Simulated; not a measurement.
# Tungsten, beta-Sn type under RPBE: ground state and equation of state, part 2 of 2

Aim: take tungsten in the beta-Sn type structure, relax it, solve it on a dense k-mesh, then scale the cell to 7 volumes from 88 to 112 % of the relaxed one and try a fit of the equation of state. Spin polarisation is left out. The k-meshes are 13×13×9 for the relaxation; 22×22×11 for the dense run; 15×15×8 for the volumes.

DFT, RPBE, plane waves (420 eV) with PAW, scalar-relativistic. The steps go on from the part before.

### 4 The cell scaled to 88 % of its volume

The input, input.yaml:

```yaml
crystal:
  lattice:
    - [-1.8341575592, 1.8343422247, 1.2968151314]
    - [1.8343422247, -1.8341575592, 1.2968151314]
    - [3.0865359082, 3.0865359082, -1.2964769162]
  atoms:
    - { symbol: W, position: [4.15486e-05, 0.9999584514, 1.0] }
    - { symbol: W, position: [0.7499584514, 0.2500415486, 0.5] }
hamiltonian:
  xc: rpbe
  pseudopotentials:
    kind: paw
    paw:
      W: "pseudopotentials/W.paw"
basis:
  ecutwfc: 420
  fft_grid_basis: typed
kpoints:
  mp_grid: { grid: [15, 15, 8], shift: [0, 0, 0] }
magnetization:
  spin_polarized: false
scf:
  occupations: { method: fermi_dirac, width: 0.1 }
  lower_state_search: "off"
output:
  stress: true
```

The program printed (excerpt; [...] marks lines left out):

```text
Warning: RAYON_NUM_THREADS=2 ignored (pool sized by the plan → 2); use --threads N
[...]
Pseudopotentials: kind: paw
Pseudopotential: W, paw, valence charge 14, recommended cutoff 420 eV (normal), <dir>
Functional definition: RPBE
[...]
Crystal: 2 atoms, lattice volume = 29.368 Å³
Basis set: ecut = 420 eV, 587 PW (Γ)
Bands: 18, of which v1, the nominal top of the filled ones, is band 14 counted from 1 (13 counted from 0)
Symmetry: 4 space group operations
Space group: C2/c (ITA 15), of the structure as read, at distance tolerance 3.1e-5 Å
k-points: 488 of 1800
[...]
SCF iter   1: F=—  HF=-20794.045161 eV  |F-HF|=—  |Δ(HF+E_count)|=         —  Δρ=6.32e-3  dr2=4.07e-3  ethr=1.77e-3  ⟨swp⟩=5.1  Hψ=37170  notcnv=0
[...]
SCF iter   6: F=-20794.045969 eV  HF=-20794.045969 eV  |F-HF|=5.09e-11  |Δ(HF+E_count)|=   1.06e-8  Δρ=1.53e-6  dr2=3.43e-10  ethr=7.66e-11  ⟨swp⟩=2.0  Hψ=28496  notcnv=0
[...]
SCF converged after 6 iterations
Free energy (F): -20794.045969 eV
[...]
E sigma→0 (E₀):  -20794.029001 eV
Entropy (-TS):   -0.033937 eV (-16.969 meV/atom)
Fermi energy:    24.450376 eV
[...]
--- Stress (GPa, compression-positive) ---
       46.037797       1.912228      -0.024811
        1.912228      46.037797      -0.024811
       -0.024811      -0.024811      45.532890
  P = ⅓ Tr σ = 45.8695 GPa (458.695 kbar)
```

It took 7 s on 2 threads of Intel Xeon Platinum 8259CL at 2.50GHz (Skylake/Cascade Lake), shared host; peak memory 0.53 GiB.

### 5 The cell scaled to 92 % of its volume

input.yaml, as its differences from that of step 4:

```diff
@@ -2,5 +2,5 @@
   lattice:
-    - [-1.8341575592, 1.8343422247, 1.2968151314]
-    - [1.8343422247, -1.8341575592, 1.2968151314]
-    - [3.0865359082, 3.0865359082, -1.2964769162]
+    - [-1.8615370817, 1.8617245038, 1.3161734351]
+    - [1.8617245038, -1.8615370817, 1.3161734351]
+    - [3.132610401, 3.132610401, -1.3158301712]
   atoms:
```

The program printed (excerpt; [...] marks lines left out):

```text
Warning: RAYON_NUM_THREADS=2 ignored (pool sized by the plan → 2); use --threads N
[...]
[... 3 set-up lines as earlier in the session ...]
[...]
Crystal: 2 atoms, lattice volume = 30.703 Å³
Basis set: ecut = 420 eV, 595 PW (Γ)
Bands: 18, of which v1, the nominal top of the filled ones, is band 14 counted from 1 (13 counted from 0)
[... 2 set-up lines as earlier in the session ...]
k-points: 488 of 1800
[...]
SCF iter   1: F=—  HF=-20794.347398 eV  |F-HF|=—  |Δ(HF+E_count)|=         —  Δρ=6.08e-3  dr2=3.89e-3  ethr=1.77e-3  ⟨swp⟩=5.0  Hψ=36667  notcnv=0
[...]
SCF iter   6: F=-20794.348325 eV  HF=-20794.348325 eV  |F-HF|=2.44e-10  |Δ(HF+E_count)|=   1.55e-8  Δρ=2.37e-6  dr2=1.00e-9  ethr=7.82e-11  ⟨swp⟩=2.2  Hψ=28292  notcnv=0
[...]
SCF converged after 6 iterations
Free energy (F): -20794.348325 eV
[...]
E sigma→0 (E₀):  -20794.331446 eV
Entropy (-TS):   -0.033758 eV (-16.879 meV/atom)
Fermi energy:    23.252331 eV
[...]
--- Stress (GPa, compression-positive) ---
       27.437023       1.108316      -0.009120
        1.108316      27.437023      -0.009120
       -0.009120      -0.009120      27.143067
  P = ⅓ Tr σ = 27.3390 GPa (273.390 kbar)
```

Wall time 7.7 s (2 threads of Intel Xeon Platinum 8259CL at 2.50GHz (Skylake/Cascade Lake), shared host); peak memory 0.53 GiB.

### 6 The cell scaled to 96 % of its volume

input.yaml, as its differences from that of step 5:

```diff
@@ -2,5 +2,5 @@
   lattice:
-    - [-1.8615370817, 1.8617245038, 1.3161734351]
-    - [1.8617245038, -1.8615370817, 1.3161734351]
-    - [3.132610401, 3.132610401, -1.3158301712]
+    - [-1.888134062, 1.8883241619, 1.3349784534]
+    - [1.8883241619, -1.888134062, 1.3349784534]
+    - [3.1773680252, 3.1773680252, -1.3346302851]
   atoms:
```

The program printed (excerpt; [...] marks lines left out):

```text
Warning: RAYON_NUM_THREADS=2 ignored (pool sized by the plan → 2); use --threads N
[...]
[... 3 set-up lines as earlier in the session ...]
[...]
Crystal: 2 atoms, lattice volume = 32.038 Å³
Basis set: ecut = 420 eV, 603 PW (Γ)
Bands: 18, of which v1, the nominal top of the filled ones, is band 14 counted from 1 (13 counted from 0)
[... 2 set-up lines as earlier in the session ...]
k-points: 488 of 1800
[...]
SCF iter   1: F=—  HF=-20794.509995 eV  |F-HF|=—  |Δ(HF+E_count)|=         —  Δρ=5.87e-3  dr2=3.74e-3  ethr=1.77e-3  ⟨swp⟩=5.0  Hψ=36363  notcnv=0
[...]
SCF iter   6: F=-20794.511089 eV  HF=-20794.511089 eV  |F-HF|=8.69e-10  |Δ(HF+E_count)|=   1.49e-8  Δρ=3.40e-6  dr2=2.33e-9  ethr=9.59e-11  ⟨swp⟩=2.2  Hψ=29366  notcnv=0
[...]
SCF converged after 6 iterations
Free energy (F): -20794.511089 eV
[...]
E sigma→0 (E₀):  -20794.494146 eV
Entropy (-TS):   -0.033884 eV (-16.942 meV/atom)
Fermi energy:    22.153004 eV
[...]
--- Stress (GPa, compression-positive) ---
       12.307378       0.426219      -0.000914
        0.426219      12.307378      -0.000914
       -0.000914      -0.000914      12.121450
  P = ⅓ Tr σ = 12.2454 GPa (122.454 kbar)
```

Wall time 7.6 s (2 threads of Intel Xeon Platinum 8259CL at 2.50GHz (Skylake/Cascade Lake), shared host); peak memory 0.53 GiB.

### 7 The cell scaled to 100 % of its volume

input.yaml, as its differences from that of step 6:

```diff
@@ -2,5 +2,5 @@
   lattice:
-    - [-1.888134062, 1.8883241619, 1.3349784534]
-    - [1.8883241619, -1.888134062, 1.3349784534]
-    - [3.1773680252, 3.1773680252, -1.3346302851]
+    - [-1.9140021266, 1.914194831, 1.3532681022]
+    - [1.914194831, -1.9140021266, 1.3532681022]
+    - [3.2208990239, 3.2208990239, -1.3529151639]
   atoms:
```

The program printed (excerpt; [...] marks lines left out):

```text
Warning: RAYON_NUM_THREADS=2 ignored (pool sized by the plan → 2); use --threads N
[...]
[... 3 set-up lines as earlier in the session ...]
[...]
Crystal: 2 atoms, lattice volume = 33.373 Å³
Basis set: ecut = 420 eV, 651 PW (Γ)
Bands: 18, of which v1, the nominal top of the filled ones, is band 14 counted from 1 (13 counted from 0)
[... 2 set-up lines as earlier in the session ...]
k-points: 488 of 1800
[...]
SCF iter   1: F=—  HF=-20794.559010 eV  |F-HF|=—  |Δ(HF+E_count)|=         —  Δρ=5.70e-3  dr2=3.82e-3  ethr=1.77e-3  ⟨swp⟩=5.0  Hψ=36028  notcnv=0
[...]
SCF iter   6: F=-20794.560178 eV  HF=-20794.560178 eV  |F-HF|=5.93e-10  |Δ(HF+E_count)|=   1.82e-8  Δρ=2.54e-6  dr2=1.33e-9  ethr=7.04e-11  ⟨swp⟩=2.0  Hψ=28707  notcnv=0
[...]
SCF converged after 6 iterations
Free energy (F): -20794.560178 eV
[...]
E sigma→0 (E₀):  -20794.543005 eV
Entropy (-TS):   -0.034347 eV (-17.174 meV/atom)
Fermi energy:    21.139562 eV
[...]
--- Stress (GPa, compression-positive) ---
        0.015015      -0.170481       0.002179
       -0.170481       0.015015       0.002179
        0.002179       0.002179      -0.148715
  P = ⅓ Tr σ = -0.0396 GPa (-0.396 kbar)
```

Wall time 7.8 s (2 threads of Intel Xeon Platinum 8259CL at 2.50GHz (Skylake/Cascade Lake), shared host); peak memory 0.52 GiB.

### 8 The cell scaled to 104 % of its volume

input.yaml, as its differences from that of step 7:

```diff
@@ -2,5 +2,5 @@
   lattice:
-    - [-1.9140021266, 1.914194831, 1.3532681022]
-    - [1.914194831, -1.9140021266, 1.3532681022]
-    - [3.2208990239, 3.2208990239, -1.3529151639]
+    - [-1.9391892535, 1.9393844937, 1.3710763036]
+    - [1.9393844937, -1.9391892535, 1.3710763036]
+    - [3.2632841348, 3.2632841348, -1.3707187208]
   atoms:
@@ -26 +26,5 @@
   stress: true
+  write_density: true
+  write_potential: true
+  elf: true
+  volumetric_format: npy
```

The program printed (excerpt; [...] marks lines left out):

```text
Warning: RAYON_NUM_THREADS=2 ignored (pool sized by the plan → 2); use --threads N
[...]
[... 3 set-up lines as earlier in the session ...]
[...]
Crystal: 2 atoms, lattice volume = 34.708 Å³
Basis set: ecut = 420 eV, 659 PW (Γ)
Bands: 18, of which v1, the nominal top of the filled ones, is band 14 counted from 1 (13 counted from 0)
[... 1 set-up line as earlier in the session ...]
Space group: C2/c (ITA 15), of the structure as read, at distance tolerance 3.3e-5 Å
k-points: 488 of 1800
[...]
SCF iter   1: F=—  HF=-20794.515627 eV  |F-HF|=—  |Δ(HF+E_count)|=         —  Δρ=5.59e-3  dr2=4.07e-3  ethr=1.77e-3  ⟨swp⟩=5.0  Hψ=35666  notcnv=0
[...]
SCF iter   6: F=-20794.516801 eV  HF=-20794.516801 eV  |F-HF|=5.64e-10  |Δ(HF+E_count)|=   1.68e-8  Δρ=2.19e-6  dr2=1.06e-9  ethr=5.92e-11  ⟨swp⟩=5.4  Hψ=49269  notcnv=0
[...]
SCF converged after 6 iterations
Free energy (F): -20794.516801 eV
[...]
E sigma→0 (E₀):  -20794.499291 eV
Entropy (-TS):   -0.035020 eV (-17.510 meV/atom)
Fermi energy:    20.201857 eV
[...]
--- Stress (GPa, compression-positive) ---
       -9.966817      -0.693802       0.002804
       -0.693802      -9.966817       0.002804
        0.002804       0.002804     -10.151879
  P = ⅓ Tr σ = -10.0285 GPa (-100.285 kbar)
--- Band table (eV; the first three rows and the last of 488) ---
  k-point 0: bands = ["-53.7217", "-53.6143", "-18.4466", "-17.7980", "-17.5241", "-17.4228", "-17.4163", "-17.3363", "11.3777", "14.8567", "18.0808", "18.3811", "19.5722", "20.9041", "20.9080", "21.3446", "21.3882", "22.8855"]
[...]
```

Wall time 11 s (2 threads of Intel Xeon Platinum 8259CL at 2.50GHz (Skylake/Cascade Lake), shared host); peak memory 0.57 GiB.

Axes a, b and c in the maps are those of this run's conventional cell (a, b, c = 2.742, 5.485, 9.230 Å).

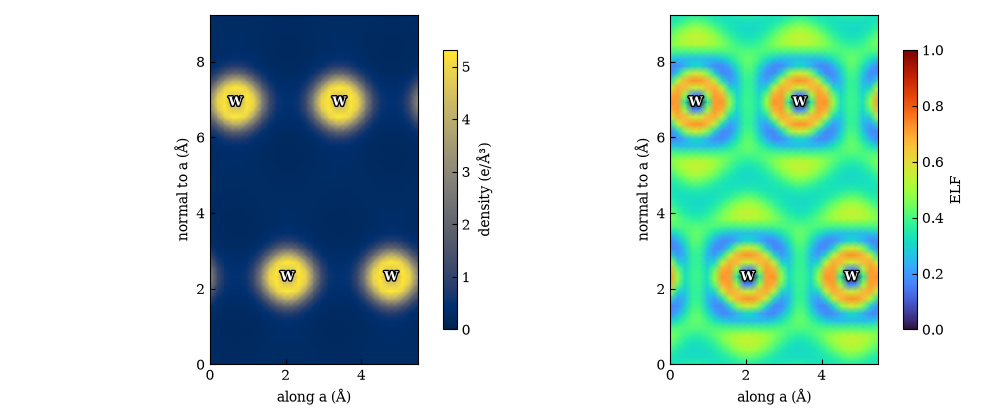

Density (left) and ELF (right) in a lattice plane of the grid's cell (edges 2.74 and 9.23 Å, at 0.250 of the third edge), which holds W. Only atoms in the plane are labelled. Both are smooth fields of the valence electrons: close to the nuclei they are not physical.

Maxima of ELF outside the ion cores: 0.55 between the atoms, 1.6 Å from W.

### 9 The cell scaled to 108 % of its volume

input.yaml, as its differences from that of step 8:

```diff
@@ -2,5 +2,5 @@
   lattice:
-    - [-1.9391892535, 1.9393844937, 1.3710763036]
-    - [1.9393844937, -1.9391892535, 1.3710763036]
-    - [3.2632841348, 3.2632841348, -1.3707187208]
+    - [-1.9637385591, 1.9639362709, 1.3884335425]
+    - [1.9639362709, -1.9637385591, 1.3884335425]
+    - [3.3045959145, 3.3045959145, -1.3880714328]
   atoms:
@@ -26,5 +26 @@
   stress: true
-  write_density: true
-  write_potential: true
-  elf: true
-  volumetric_format: npy
```

The program printed (excerpt; [...] marks lines left out):

```text
Warning: RAYON_NUM_THREADS=2 ignored (pool sized by the plan → 2); use --threads N
[...]
[... 3 set-up lines as earlier in the session ...]
[...]
Crystal: 2 atoms, lattice volume = 36.043 Å³
Basis set: ecut = 420 eV, 707 PW (Γ)
Bands: 18, of which v1, the nominal top of the filled ones, is band 14 counted from 1 (13 counted from 0)
[... 2 set-up lines as earlier in the session ...]
k-points: 488 of 1800
[...]
SCF iter   1: F=—  HF=-20794.397176 eV  |F-HF|=—  |Δ(HF+E_count)|=         —  Δρ=5.51e-3  dr2=4.42e-3  ethr=1.77e-3  ⟨swp⟩=5.0  Hψ=35626  notcnv=0
[...]
SCF iter   6: F=-20794.398289 eV  HF=-20794.398289 eV  |F-HF|=7.82e-10  |Δ(HF+E_count)|=   1.32e-8  Δρ=2.42e-6  dr2=1.39e-9  ethr=6.42e-11  ⟨swp⟩=2.0  Hψ=28932  notcnv=0
[...]
SCF converged after 6 iterations
Free energy (F): -20794.398289 eV
[...]
E sigma→0 (E₀):  -20794.380359 eV
Entropy (-TS):   -0.035860 eV (-17.930 meV/atom)
Fermi energy:    19.331626 eV
[...]
--- Stress (GPa, compression-positive) ---
      -18.063234      -1.150445       0.002268
       -1.150445     -18.063234       0.002268
        0.002268       0.002268     -18.281571
  P = ⅓ Tr σ = -18.1360 GPa (-181.360 kbar)
```

Run time: 8.8 s. Hardware: 2 threads of Intel Xeon Platinum 8259CL at 2.50GHz (Skylake/Cascade Lake), shared host; peak memory 0.57 GiB.

### 10 The cell scaled to 112 % of its volume

input.yaml, as its differences from that of step 9:

```diff
@@ -2,5 +2,5 @@
   lattice:
-    - [-1.9637385591, 1.9639362709, 1.3884335425]
-    - [1.9639362709, -1.9637385591, 1.3884335425]
-    - [3.3045959145, 3.3045959145, -1.3880714328]
+    - [-1.9876889507, 1.9878890739, 1.4053673278]
+    - [1.9878890739, -1.9876889507, 1.4053673278]
+    - [3.3448998369, 3.3448998369, -1.4050008017]
   atoms:
```

The program printed (excerpt; [...] marks lines left out):

```text
Warning: RAYON_NUM_THREADS=2 ignored (pool sized by the plan → 2); use --threads N
[...]
[... 3 set-up lines as earlier in the session ...]
[...]
Crystal: 2 atoms, lattice volume = 37.378 Å³
Basis set: ecut = 420 eV, 751 PW (Γ)
Bands: 18, of which v1, the nominal top of the filled ones, is band 14 counted from 1 (13 counted from 0)
[... 2 set-up lines as earlier in the session ...]
k-points: 488 of 1800
[...]
SCF iter   1: F=—  HF=-20794.217813 eV  |F-HF|=—  |Δ(HF+E_count)|=         —  Δρ=5.47e-3  dr2=4.86e-3  ethr=1.77e-3  ⟨swp⟩=5.0  Hψ=35671  notcnv=0
[...]
SCF iter   6: F=-20794.218887 eV  HF=-20794.218887 eV  |F-HF|=4.73e-11  |Δ(HF+E_count)|=   2.29e-9  Δρ=1.50e-6  dr2=5.74e-10  ethr=1.00e-10  ⟨swp⟩=2.0  Hψ=31660  notcnv=0
[...]
SCF converged after 6 iterations
Free energy (F): -20794.218887 eV
[...]
E sigma→0 (E₀):  -20794.200443 eV
Entropy (-TS):   -0.036887 eV (-18.444 meV/atom)
Fermi energy:    18.521627 eV
[...]
--- Stress (GPa, compression-positive) ---
      -24.609816      -1.549006       0.001303
       -1.549006     -24.609816       0.001303
        0.001303       0.001303     -24.862803
  P = ⅓ Tr σ = -24.6941 GPa (-246.941 kbar)
```

Wall time 8.4 s (2 threads of Intel Xeon Platinum 8259CL at 2.50GHz (Skylake/Cascade Lake), shared host); peak memory 0.58 GiB.

### 11 Energy and pressure against volume

All volumes keep the relaxed shape and fractional coordinates.

| V (Å³/atom) | E − E₀ (meV/atom) | P from the stress (GPa) | P from the fit (GPa) |
| --- | --- | --- | --- |
| 14.684 | 256.9 | 45.87 | 45.99 |
| 15.352 | 105.7 | 27.34 | 27.32 |
| 16.019 | 24.4 | 12.25 | 12.21 |
| 16.687 | -0.1 | -0.04 | -0.07 |
| 17.354 | 21.8 | -10.03 | -10.05 |
| 18.022 | 81.3 | -18.14 | -18.19 |
| 18.689 | 171.2 | -24.69 | -24.82 |

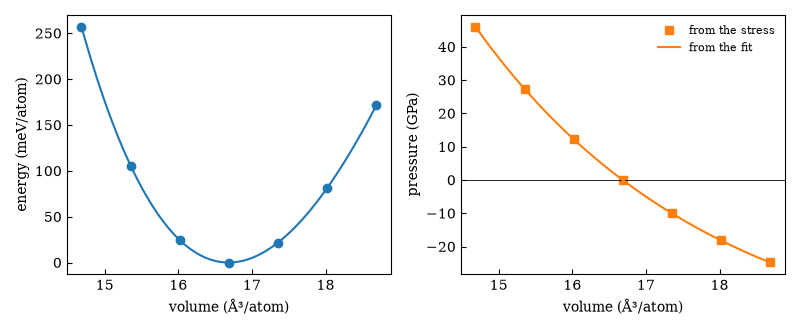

Energy and pressure against volume; the lines are the Birch-Murnaghan fit.

A third-order Birch-Murnaghan fit gives V₀ = 16.683 Å³/atom, B₀ = 276 GPa and B₀′ = 4.1; it misses no point by more than 0.08 meV/atom.

### 12 Outcome

This closing draws on all 2 parts.

| quantity | value |
| --- | --- |
| space group (spins left aside) | Fddd (No. 70) |
| conventional cell | a = 2.707 Å, b = 5.414 Å, c = 9.110 Å |
| volume | 16.687 Å³/atom |
| shortest distance | 2.707 Å |
| gap on the mesh | none (levels filled in part) |
| relative to bcc | +287 meV/atom |
| V₀, B₀, B₀′ | 16.683 Å³/atom, 276 GPa, 4.1 |

**Reading.** From the guessed start the volume grew by 0.3 % in 17 steps. What began as beta-Sn type has relaxed into Fddd. What follows belongs to that structure, not to the type named at the start. The mesh has less symmetry than the lattice, which may have let the distortion in. Against the reference form of tungsten (bcc, computed apart with the same settings) it stands 287 meV/atom higher. No gap shows: it is a metal or semimetal at this level. The fitted modulus is 276 GPa; letting shape and positions relax at each volume could only lower it.
